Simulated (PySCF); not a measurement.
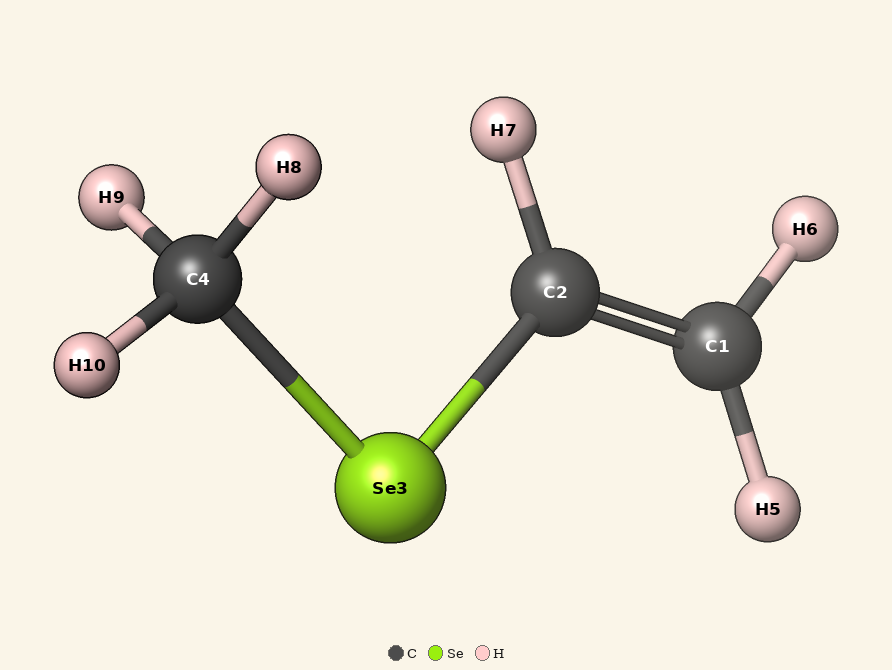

Computed geometry: GFN2-xTB optimisation. No frequency run is at hand to confirm it as a minimum. Method: delta-SCF UKS SCAN, pcX-2 on the ionised atom, pcseg-1 elsewhere, spin-free X2C (PySCF 2.14.0).

Give the core-electron binding energies (to vacuum) of C1 1s, C2 1s, C4 1s.

| atom | level | binding energy (eV) |
| --- | --- | --- |
| C1 | 1s | 289.8 |
| C2 | 1s | 290.8 |
| C4 | 1s | 291.1 |

The geometry is semi-empirical. Around Se such bond lengths and angles can be off by a tenth of an ångström or more and by several degrees, and values that hang on the shape move with them.

The PySCF run behind this (10 atoms in its input) needed 15 s of wall time on one thread (processor not recorded).
